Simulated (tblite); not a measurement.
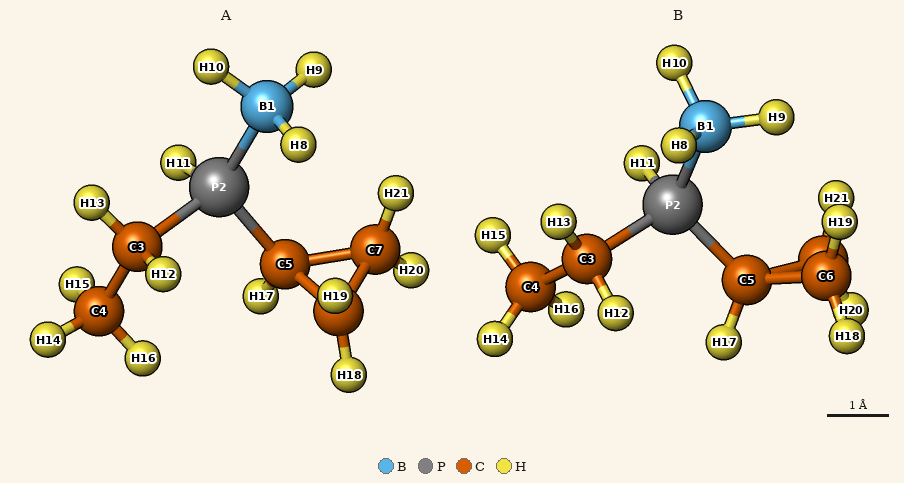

Two geometries of C5H14BP, drawn at one scale. One is the start of a relaxation, the other its converged end. Style: ball-and-stick. Shown at a tilt.

All numbers below come from GFN2-xTB geometry optimisation, gas phase in tblite. 

Which one is relaxed?

Structure A is the relaxed one. After 229 geometry steps the energy has fallen by 18.4 kcal/mol. The atom that moves furthest after the best rigid fit is H19 (1.52 Å). Largest moves by element: H 1.52 Å, C 0.84 Å, B 0.42 Å, P 0.29 Å. Among the contacts that change: B1–P2 1.868 → 1.912 Å, C7–H20 1.118 → 1.080 Å, C3–C4 1.486 → 1.523 Å, P2–C5 1.788 → 1.824 Å. Bond angles that change, for instance: C5–P2–H11 113.7° → 98.7°, B1–P2–H11 107.6° → 119.1°, B1–P2–C3 106.4° → 114.6°. Groups turn about P2–C5 by about 50°, B1–P2 by about 45°, P2–C3 by about 35°. The run took 1.4 s on 1 thread of Arm Neoverse V2, on a shared host.
